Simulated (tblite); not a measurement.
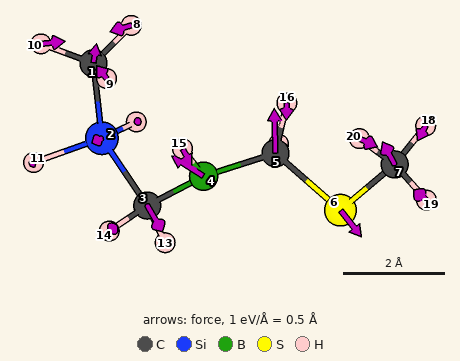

Starting geometry of C₄H₁₃BSSi with the computed forces as purple arrows. The picture is a ball-and-stick view, seen at a tilt.

Level of theory: GFN2-xTB geometry optimisation, gas phase (tblite 0.8.0). 

> Is this structure relaxed? If not, where do the atoms go?

It isn't relaxed: the largest force vector, on a C atom, is 1.85 eV/Å. The final displacements have little in common with the starting forces (cosine between the two patterns 0.13). The atom that moves furthest after the best rigid fit is an H atom (1.18 Å). Largest moves by element: H 1.18 Å, C 0.71 Å, B 0.67 Å, S 0.48 Å, Si 0.24 Å. Among the contacts that change: B–S 2.795 → 2.104 Å, C–H 1.123 → 1.084 Å, C–S 1.802 → 1.838 Å, C–Si 1.863 → 1.899 Å. Bond angles that change, for instance: B–C–S 112.0° → 75.9°, B–C–H 108.4° → 123.8°, B–C–H 113.0° → 120.3°. Among other motions, torsion angles change about C–Si by about 45°, C–S by about 20°. Over 175 geometry steps the energy falls by 73.2 kJ/mol.

Timing: the GFN2-xTB geometry optimisation behind this (20 atoms in its input) took 2.5 s on one thread of Arm Neoverse N1, with a peak memory of 0.18 GiB. The host was shared with other jobs.
